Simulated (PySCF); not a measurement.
## NMR shielding calculation of C6H12O

C6H12O, SMILES OCC1CCCC1, computed with GIAO wB97X-D/pcSseg-1 NMR shielding, non-relativistic, IEF-PCM chloroform (PySCF 2.14.0).

The geometry comes from this level: PBE0-D3(BJ)/def2-SVP. Figures and captions count atoms from 1; the log counts them from 0 in places.

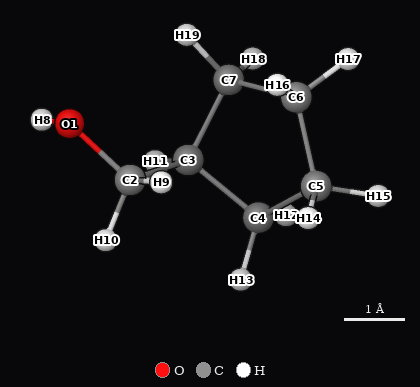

**Figure 1.** The structure as given in the input (ball-and-stick view, seen on its broad side; atoms are numbered from 1 in the order of the input). Bond lengths as drawn: C–C 1.53 to 1.55 Å, C–H 1.10 to 1.11 Å, C–O 1.40 Å and H–O 0.96 Å.

## The input
```
{"job": {"xc": "wB97X-D", "basis": "pcSseg-1", "solvent": "chloroform", "kind": "nmr", "pop": false}, "charge": 0, "multiplicity": 1}
O      2.608569    -0.447441     0.715676
C      1.606344     0.490582     0.428045
C      0.528833    -0.040953    -0.513457
C     -0.626254     0.950190    -0.676626
C     -1.526078     0.713115     0.548722
C     -1.220096    -0.726344     1.026455
C     -0.170051    -1.280347     0.050002
H      3.007735    -0.716690    -0.118623
H      1.160344     0.766770     1.398259
H      2.027760     1.424027     0.001180
H      1.009572    -0.257934    -1.485450
H     -1.174425     0.713198    -1.602506
H     -0.288056     1.995212    -0.767319
H     -1.301006     1.441329     1.343310
H     -2.588469     0.853860     0.299757
H     -0.824264    -0.715875     2.053597
H     -2.121047    -1.357303     1.053243
H     -0.661872    -1.825258    -0.772370
H      0.542657    -1.970889     0.524722
```

The first line tells a small driver script what to run in PySCF; the rest is the geometry in Å.

Run on 1 CPU thread, shared host.

Run as:
```bash
OMP_NUM_THREADS=1 python <driver script> task.json out
```

## Output
```
coarse grid: 15048 points
cycle   1  E = -310.8211854151  dE =  1.036e+00  |g| = 6.104e-01  |ddm| = 3.665e+00
cycle   2  E = -310.8247160988  dE = -3.531e-03  |g| = 6.416e-01  |ddm| = 8.195e-01
cycle   3  E = -310.8923618025  dE = -6.765e-02  |g| = 4.236e-02  |ddm| = 4.259e-01
cycle   4  E = -310.8926962573  dE = -3.345e-04  |g| = 1.984e-02  |ddm| = 4.743e-02
cycle   5  E = -310.8927868672  dE = -9.061e-05  |g| = 5.130e-03  |ddm| = 2.124e-02
cycle   6  E = -310.8927936315  dE = -6.764e-06  |g| = 4.416e-04  |ddm| = 5.480e-03
final grid: 142920 points
cycle   7  E = -310.9495005704  dE = -2.601e-04  |g| = 3.989e-03  |ddm| = 5.134e-02
cycle   8  E = -310.9495053406  dE = -4.770e-06  |g| = 2.266e-03  |ddm| = 1.036e-02
cycle   9  E = -310.9495064609  dE = -1.120e-06  |g| = 7.574e-04  |ddm| = 2.468e-03
cycle  10  E = -310.9495066525  dE = -1.916e-07  |g| = 1.169e-04  |ddm| = 1.405e-03
cycle  11  E = -310.9495066569  dE = -4.369e-09  |g| = 6.527e-05  |ddm| = 2.608e-04
cycle  12  E = -310.9495066579  dE = -1.060e-09  |g| = 1.542e-05  |ddm| = 8.718e-05
cycle  13  E = -310.9495066580  dE = -6.821e-11  |g| = 5.112e-06  |ddm| = 2.747e-05
```

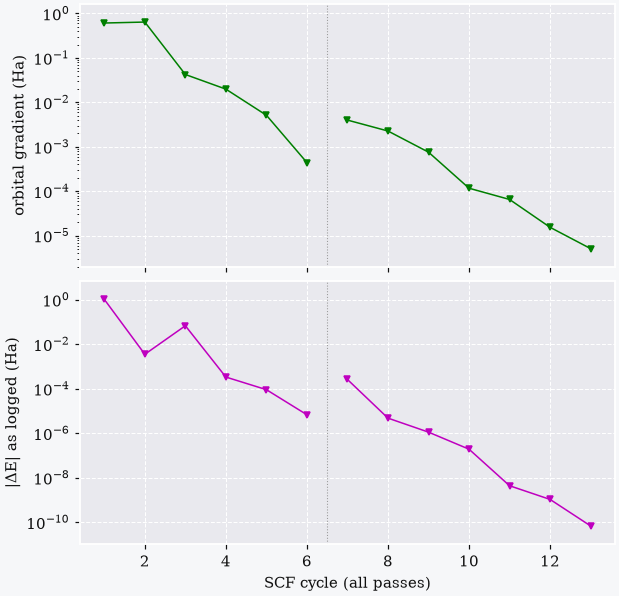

**Figure 2.** Convergence of the self-consistent field: orbital gradient and size of the energy change against the SCF cycle. The dotted line marks the change from a coarse to the final integration grid. The first 6 cycles use a coarse grid, the final grid takes over at cycle 7, and the field converges after 13 cycles in all.

```
converged SCF energy = -310.9495066580

GIAO shielding tensors (ppm)
atom      isotropic    diamagn.    paramagn.     s11        s22        s33       span
  0 O      305.878     389.533     -83.655    264.026    301.077    352.531     88.505
  1 C      119.329     245.204    -125.876     84.883    112.414    160.689     75.805
  2 C      138.950     248.151    -109.201    123.575    137.794    155.479     31.904
  3 C      154.613     247.590     -92.977    128.945    161.302    173.592     44.647
  4 C      160.927     247.187     -86.260    131.339    171.991    179.452     48.113
  5 C      162.317     247.165     -84.848    131.764    173.088    182.101     50.337
  6 C      156.268     247.988     -91.720    131.552    163.008    174.244     42.692
  7 H       31.240      31.545      -0.305     22.588     28.022     43.110     20.521
  8 H       28.329      30.501      -2.172     23.307     30.773     30.907      7.600
  9 H       27.936      30.241      -2.304     22.128     29.228     32.453     10.325
 10 H       29.735      32.945      -3.210     26.023     27.335     35.846      9.823
 11 H       29.952      31.118      -1.166     24.759     27.705     37.391     12.632
 12 H       30.139      30.890      -0.751     25.825     27.899     36.694     10.869
 13 H       29.923      30.106      -0.184     25.671     27.232     36.865     11.194
 14 H       29.802      29.194       0.608     24.583     27.486     37.338     12.755
 15 H       29.776      30.130      -0.354     25.400     27.306     36.622     11.222
 16 H       29.788      29.201       0.587     24.557     27.496     37.311     12.754
 17 H       30.131      31.333      -1.201     24.901     27.858     37.635     12.734
 18 H       29.366      30.890      -1.524     24.676     28.283     35.139     10.463
```

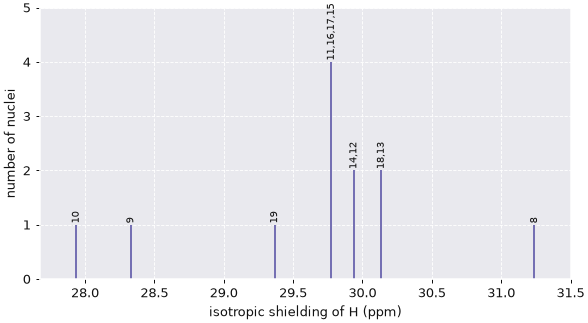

**Figure 3.** Isotropic shieldings of the hydrogen nuclei in this fixed geometry, labelled by atom number; shielding grows to the right, so chemical shift grows to the left. The least shielded is H10 (27.9 ppm), the most shielded H8 (31.2 ppm).

## Key numbers

| quantity | value |
| --- | --- |
| outcome | converged |
| total energy | −310.949507 hartree |
| HOMO | −9.61 eV |
| LUMO | 3.18 eV |
| dipole moment | 1.96 D |
| isotropic shielding, O | 305.9 ppm |
| isotropic shielding, C | 119.3 to 162.3 ppm |
| isotropic shielding, H | 27.9 to 31.2 ppm |
| wall time | 25 s |
| peak memory | 1.2 GiB |

Hardware used: one thread of Arm Neoverse V2. The machine was shared with other jobs.
